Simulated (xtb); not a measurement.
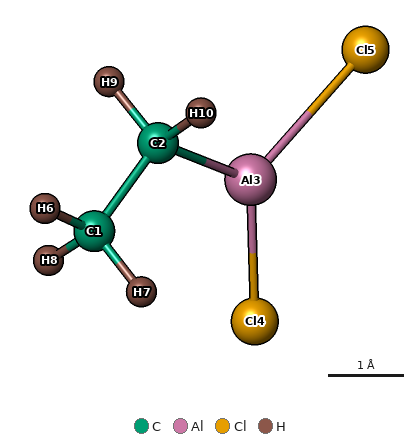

Fig. 1: The input geometry (ball-and-stick view, seen at a tilt; atoms are numbered from 1 in the order of the input). Sticks mark near contacts.

Geometry relaxation, with input and output: C2H5AlCl2 (part 1 of 3)

The run: geometry relaxation of C2H5AlCl2. Method and program: GFN2-xTB (xtb 6.7.1).

**What the program printed**
```
* xtb version 6.7.1
   ID    Z sym.   atoms
    1    6 C      1, 2
    2   13 Al     3
    3   17 Cl     4, 5
    4    1 H      6-10

           -------------------------------------------------
          |                Calculation Setup                |
           -------------------------------------------------

          program call               : xtb geom.xyz --gfn2 -o lax --input input.inp -P 1
          coordinate file            : geom.xyz
          omp threads                :                     1

           -------------------------------------------------
          |                 G F N 2 - x T B                 |
           -------------------------------------------------

      * Hamiltonian:
        H0-scaling (s, p, d)           1.850000    2.230000    2.230000
        zeta-weighting                 0.500000
      * Dispersion:
        s8                             2.700000
        a1                             0.520000
        a2                             5.000000
        s9                             5.000000
      * Repulsion:
        kExp                           1.500000    1.000000
        rExp                           1.000000
      * Coulomb:
        alpha                          2.000000
        third order                    shell-resolved
        anisotropic                    true
        a3                             3.000000
        a5                             4.000000
        cn-shift                       1.200000
        cn-exp                         4.000000
        max-rad                        5.000000

          ...................................................
          :                      SETUP                      :
          :.................................................:
          :  # basis functions                  43          :
          :  # atomic orbitals                  40          :
          :  # shells                           18          :
          :  # electrons                        30          :
          :  max. iterations                   250          :
          :  Hamiltonian                  GFN2-xTB          :
          :  restarted?                      false          :
          :  GBSA solvation                  false          :
          :  PC potential                    false          :
          :  electronic temp.          300.0000000     K    :
          :  accuracy                    1.0000000          :
          :  -> integral cutoff          0.2500000E+02      :
          :  -> integral neglect         0.1000000E-07      :
          :  -> SCF convergence          0.1000000E-05 Eh   :
          :  -> wf. convergence          0.1000000E-03 e    :
          :  Broyden damping             0.4000000          :
          :  net charge                          0          :
          :  unpaired electrons                  0          :
          ...................................................

 iter      E             dE          RMSdq      gap      omega  full diag
   1    -17.1310874 -0.171311E+02  0.128E+01    3.78       0.0  T
   2    -17.1927651 -0.616777E-01  0.804E+00    3.22       1.0  T
   3    -17.1960395 -0.327444E-02  0.370E+00    3.48       1.0  T
   4    -17.2052456 -0.920603E-02  0.101E+00    3.16       1.0  T
   5    -17.2064560 -0.121039E-02  0.537E-01    3.27       1.0  T
   6    -17.2065920 -0.136027E-03  0.256E-01    3.35       1.0  T
   7    -17.2066500 -0.579602E-04  0.134E-01    3.31       1.0  T
   8    -17.2066796 -0.296443E-04  0.105E-01    3.35       1.0  T
   9    -17.2067046 -0.250216E-04  0.722E-02    3.35       1.0  T
  10    -17.2067122 -0.756821E-05  0.476E-02    3.35       1.0  T
  11    -17.2067159 -0.368307E-05  0.123E-02    3.35       2.6  T
  12    -17.2067157  0.155642E-06  0.116E-02    3.36       2.7  T
  13    -17.2067165 -0.820739E-06  0.335E-03    3.35       9.4  T
  14    -17.2067165 -0.220922E-08  0.335E-03    3.36       9.4  T
  15    -17.2067166 -0.526778E-07  0.282E-03    3.35      11.2  T
  16    -17.2067166 -0.118301E-07  0.402E-04    3.35      78.7  T
  17    -17.2067166 -0.143833E-08  0.937E-05    3.35     337.3  T

   *** convergence criteria satisfied after 17 iterations ***

         #    Occupation            Energy/Eh            Energy/eV
      -------------------------------------------------------------
         1        2.0000           -1.0600457             -28.8453
       ...           ...                  ...                  ...
         9        2.0000           -0.4627933             -12.5932
        10        2.0000           -0.4591042             -12.4929
        11        2.0000           -0.4531243             -12.3301
        12        2.0000           -0.4312738             -11.7356
        13        2.0000           -0.4069827             -11.0746
        14        2.0000           -0.4056865             -11.0393
        15        2.0000           -0.4050555             -11.0221 (HOMO)
        16                         -0.2817775              -7.6676 (LUMO)
        17                         -0.2016797              -5.4880
        18                         -0.1395762              -3.7981
        19                         -0.1160432              -3.1577
        20                         -0.0972827              -2.6472
       ...                                ...                  ...
        40                          0.9881240              26.8882
      -------------------------------------------------------------
                  HL-Gap            0.1232780 Eh            3.3546 eV
             Fermi-level           -0.3434165 Eh           -9.3448 eV

 SCC (total)                   0 d,  0 h,  0 min,  0.006 sec
 SCC setup                      ...        0 min,  0.000 sec (  1.055%)
 Dispersion                     ...        0 min,  0.000 sec (  0.523%)
 classical contributions        ...        0 min,  0.000 sec (  0.211%)
 integral evaluation            ...        0 min,  0.001 sec ( 12.986%)
 iterations                     ...        0 min,  0.004 sec ( 61.455%)
 molecular gradient             ...        0 min,  0.001 sec ( 22.845%)
 printout                       ...        0 min,  0.000 sec (  0.797%)

         :::::::::::::::::::::::::::::::::::::::::::::::::::::
         ::                     SUMMARY                     ::
         :::::::::::::::::::::::::::::::::::::::::::::::::::::
         :: total energy             -17.090102718019 Eh    ::
         :: gradient norm              0.068747931048 Eh/a0 ::
         :: HOMO-LUMO gap              3.354564679592 eV    ::
         ::.................................................::
         :: SCC energy               -17.206704649489 Eh    ::
         :: -> isotropic ES            0.039372581697 Eh    ::
         :: -> anisotropic ES          0.001100326559 Eh    ::
         :: -> anisotropic XC         -0.002938515246 Eh    ::
         :: -> dispersion             -0.005955765255 Eh    ::
         :: repulsion energy           0.116601931470 Eh    ::
         :: add. restraining           0.000000000000 Eh    ::
         :: total charge              -0.000000000000 e     ::
         :::::::::::::::::::::::::::::::::::::::::::::::::::::

      -----------------------------------------------------------
     |                   =====================                   |
     |                        A N C O P T                        |
     |                   =====================                   |
     |               Approximate Normal Coordinate               |
     |                Rational Function Optimizer                |
      -----------------------------------------------------------
      -----------------------------------------------------------
     |                   =====================                   |
     |                        A N C O P T                        |
     |                   =====================                   |
     |               Approximate Normal Coordinate               |
     |                Rational Function Optimizer                |
      -----------------------------------------------------------

          ...................................................
          :                      SETUP                      :
          :.................................................:
          :   optimization level               lax          :
          :   max. optcycles                   200          :
          :   ANC micro-cycles                   5          :
          :   degrees of freedom                24          :
          :.................................................:
          :   RF solver                   davidson          :
          :   write xtbopt.log                true          :
          :   linear?                        false          :
          :   energy convergence         0.2000000E-04 Eh   :
          :   grad. convergence          0.2500000E-02 Eh/α :
          :   maxmium RF displ.          1.0000000          :
          :   Hlow (freq-cutoff)         0.1000000E-01      :
          :   Hmax (freq-cutoff)         5.0000000          :
          :   S6 in model hess.         20.0000000          :
          ...................................................

generating ANC from exact Hessian ...
Using Lindh-Hessian (1995)
 Shifting diagonal of input Hessian by    9.4408610003028602E-003
 Lowest  eigenvalues of input Hessian
    0.000000    0.000000    0.000000    0.000000    0.000000    0.000000
    0.010000    0.010291    0.010911    0.012314    0.017381    0.018546
    0.038546    0.039507    0.048848    0.052112    0.075166    0.092730
 Highest eigenvalues
    0.522759    0.832652    0.994954    1.117118    1.131689    1.172662

........................................................................
.............................. CYCLE    1 ..............................
........................................................................

 iter      E             dE          RMSdq      gap      omega  full diag
   1    -17.2067166 -0.172067E+02  0.383E-05    3.35       0.0  T
   2    -17.2067166 -0.211742E-11  0.278E-05    3.35    1137.4  T
   3    -17.2067166 -0.127898E-11  0.217E-05    3.35    1460.4  T
     SCC iter.                  ...        0 min,  0.001 sec
     gradient                   ...        0 min,  0.001 sec
 * total energy  :   -17.0901027 Eh     change       -0.2692957E-10 Eh
   gradient norm :     0.0687479 Eh/α   predicted     0.0000000E+00 (-100.00%)
   displ. norm   :     0.7197856 α      lambda       -0.4678199E-01
   maximum displ.:     0.6246712 α      in ANC's #7, #5, #13, ...

........................................................................
.............................. CYCLE    2 ..............................
........................................................................

 iter      E             dE          RMSdq      gap      omega  full diag
   1    -17.2391000 -0.172391E+02  0.224E+00    4.18       0.0  T
   2    -17.2451314 -0.603145E-02  0.149E+00    3.98       1.0  T
   3    -17.2472993 -0.216791E-02  0.675E-01    4.00       1.0  T
   4    -17.2474552 -0.155905E-03  0.563E-01    3.92       1.0  T
   5    -17.2475839 -0.128671E-03  0.274E-01    3.93       1.0  T
   6    -17.2476500 -0.661002E-04  0.991E-02    3.90       1.0  T
   7    -17.2476695 -0.194799E-04  0.686E-02    3.91       1.0  T
   8    -17.2476838 -0.143065E-04  0.639E-02    3.90       1.0  T
   9    -17.2476888 -0.496467E-05  0.245E-02    3.91       1.3  T
  10    -17.2476900 -0.120932E-05  0.903E-03    3.91       3.5  T
  11    -17.2476901 -0.147012E-06  0.603E-03    3.91       5.2  T
  12    -17.2476902 -0.110880E-06  0.296E-03    3.91      10.7  T
  13    -17.2476902 -0.181311E-07  0.177E-03    3.91      17.9  T
  14    -17.2476903 -0.577812E-08  0.289E-04    3.91     109.5  T
  15    -17.2476903 -0.979448E-10  0.146E-04    3.91     217.1  T
     SCC iter.                  ...        0 min,  0.003 sec
     gradient                   ...        0 min,  0.001 sec
 * total energy  :   -17.1253798 Eh     change       -0.3527705E-01 Eh
   gradient norm :     0.0117894 Eh/α   predicted    -0.3550969E-01 (   0.66%)
   displ. norm   :     0.3723017 α      lambda       -0.3588664E-02
   maximum displ.:     0.3373148 α      in ANC's #5, #2, #7, ...

........................................................................
.............................. CYCLE    3 ..............................
........................................................................

 iter      E             dE          RMSdq      gap      omega  full diag
   1    -17.2564359 -0.172564E+02  0.129E+00    4.09       0.0  T
   2    -17.2567322 -0.296284E-03  0.107E+00    4.06       1.0  T
   3    -17.2567437 -0.114876E-04  0.575E-01    4.09       1.0  T
   4    -17.2568045 -0.607495E-04  0.145E-01    4.05       1.0  T
   5    -17.2568565 -0.520179E-04  0.431E-02    4.07       1.0  T
   6    -17.2568593 -0.281987E-05  0.233E-02    4.06       1.4  T
   7    -17.2568605 -0.115817E-05  0.126E-02    4.06       2.5  T
   8    -17.2568609 -0.421418E-06  0.744E-03    4.06       4.3  T
   9    -17.2568610 -0.153170E-06  0.374E-03    4.06       8.5  T
  10    -17.2568611 -0.340043E-07  0.154E-03    4.06      20.6  T
  11    -17.2568611 -0.487161E-08  0.980E-04    4.06      32.3  T
  12    -17.2568611 -0.334956E-08  0.547E-04    4.06      57.8  T
     SCC iter.                  ...        0 min,  0.002 sec
     gradient                   ...        0 min,  0.001 sec
 * total energy  :   -17.1262767 Eh     change       -0.8969536E-03 Eh
   gradient norm :     0.0233187 Eh/α   predicted    -0.2043042E-02 ( 127.78%)
   displ. norm   :     0.1543458 α      lambda       -0.2378103E-02
   maximum displ.:     0.0984705 α      in ANC's #7, #5, #13, ...

........................................................................
.............................. CYCLE    4 ..............................
........................................................................

 iter      E             dE          RMSdq      gap      omega  full diag
   1    -17.2520912 -0.172521E+02  0.805E-01    3.97       0.0  T
   2    -17.2522607 -0.169461E-03  0.396E-01    4.01       1.0  T
   3    -17.2522395  0.211894E-04  0.277E-01    4.00       1.0  T
   4    -17.2523204 -0.808884E-04  0.112E-01    4.02       1.0  T
   5    -17.2523227 -0.225488E-05  0.413E-02    4.02       1.0  T
   6    -17.2523255 -0.288284E-05  0.258E-02    4.02       1.2  T
   7    -17.2523267 -0.110251E-05  0.243E-02    4.02       1.3  T
   8    -17.2523280 -0.132889E-05  0.780E-03    4.02       4.1  T
   9    -17.2523281 -0.870087E-07  0.280E-03    4.02      11.3  T
  10    -17.2523281 -0.190850E-07  0.217E-03    4.02      14.6  T
  11    -17.2523281 -0.125005E-07  0.159E-03    4.02      19.9  T
  12    -17.2523281 -0.814936E-08  0.648E-04    4.02      48.8  T
  13    -17.2523281 -0.520334E-09  0.348E-04    4.02      90.9  T
     SCC iter.                  ...        0 min,  0.003 sec
     gradient                   ...        0 min,  0.001 sec
 * total energy  :   -17.1262733 Eh     change        0.3418688E-05 Eh
   gradient norm :     0.0182540 Eh/α   predicted    -0.1217379E-02 (*******%)
   displ. norm   :     0.1456926 α      lambda       -0.1253485E-02
   maximum displ.:     0.1177462 α      in ANC's #5, #7, #13, ...

........................................................................
.............................. CYCLE    5 ..............................
........................................................................

 iter      E             dE          RMSdq      gap      omega  full diag
   1    -17.2540223 -0.172540E+02  0.769E-01    4.07       0.0  T
   2    -17.2540680 -0.457037E-04  0.455E-01    4.05       1.0  T
   3    -17.2540521  0.158773E-04  0.163E-01    4.05       1.0  T
   4    -17.2540820 -0.298149E-04  0.523E-02    4.04       1.0  T
   5    -17.2540834 -0.140014E-05  0.231E-02    4.04       1.4  T
   6    -17.2540838 -0.487021E-06  0.130E-02    4.04       2.4  T
   7    -17.2540841 -0.279182E-06  0.101E-02    4.04       3.1  T
   8    -17.2540844 -0.278221E-06  0.416E-03    4.04       7.6  T
   9    -17.2540844 -0.363210E-07  0.252E-03    4.04      12.6  T
  10    -17.2540844 -0.107634E-07  0.113E-03    4.04      27.9  T
  11    -17.2540844 -0.260004E-08  0.615E-04    4.04      51.4  T
  12    -17.2540844 -0.960643E-09  0.409E-04    4.04      77.4  T
     SCC iter.                  ...        0 min,  0.002 sec
     gradient                   ...        0 min,  0.001 sec
 * total energy  :   -17.1269415 Eh     change       -0.6681577E-03 Eh
   gradient norm :     0.0027676 Eh/α   predicted    -0.6400463E-03 (  -4.21%)
   displ. norm   :     0.0256970 α      lambda       -0.3738631E-04
   maximum displ.:     0.0154524 α      in ANC's #2, #5, #7, ...
 * RMSD in coord.:     0.2842392 α      energy gain  -0.3683875E-01 Eh

generating ANC from exact Hessian ...
Using Lindh-Hessian (1995)
 Shifting diagonal of input Hessian by    9.2307972895277392E-003
 Lowest  eigenvalues of input Hessian
    0.000000    0.000000    0.000000    0.000000    0.000000    0.000000
    0.010000    0.010721    0.012046    0.015109    0.018394    0.019125
    0.039536    0.048686    0.051472    0.073351    0.082280    0.092624
 Highest eigenvalues
    0.529366    0.833069    0.994620    1.116452    1.131550    1.172829

........................................................................
.............................. CYCLE    6 ..............................
........................................................................
```

Timing: the xtb run behind this (10 atoms in its input) took 0.05 s of wall time on one thread of AMD EPYC 9R45 (Zen 5). Launch command: `xtb geom.xyz --gfn2 -o lax --input input.inp -P 1 > xtb.out 2> xtb.err`. The host was shared, so the time is rough.
